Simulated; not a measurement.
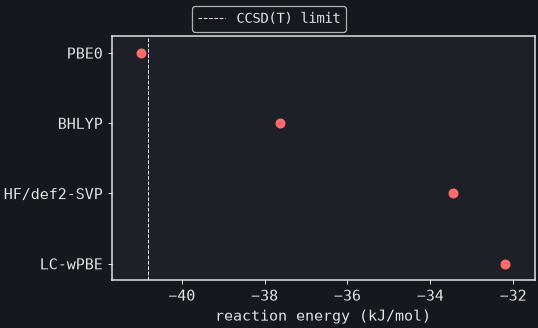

Electronic reaction energy of CH₆O₃Ti ([CH3][Ti]([OH])([OH])[OH]) + HCl (Cl) → CH₅ClO₂Ti ([CH3][Ti]([OH])([OH])[Cl]) + H₂O (O) (SMILES in brackets) at several levels (functionals in def2-TZVPP unless a basis is named), isolated molecules at PBE0-D4 triple-zeta geometries, minima by their frequencies, no zero-point or thermal terms. The line is frozen-core CCSD(T) at the basis limit (MP2 extrapolated from triple and quadruple zeta, plus CCSD(T) less MP2 in a smaller set). The distance of HF/def2-SVP to the limit includes basis error. The limit lies 4.4 kJ/mol from CCSD(T)/def2-TZVPP, so the line itself is uncertain by a part of that.

### What range do the values span, the line included?

From −41.0 kJ/mol (PBE0) to −32.2 kJ/mol (LC-wPBE).

### Give the values.

```csv
level,kJ/mol,less CCSD(T) limit
PBE0,−41.0,−0.2
BHLYP,−37.6,3.2
HF/def2-SVP,−33.5,7.4
LC-wPBE,−32.2,8.6
CCSD(T) limit,−40.8,0.0
```

Note: no scalar relativity up to krypton; outer-core shells are correlated without core-valence functions, which makes the correlated values less sure.
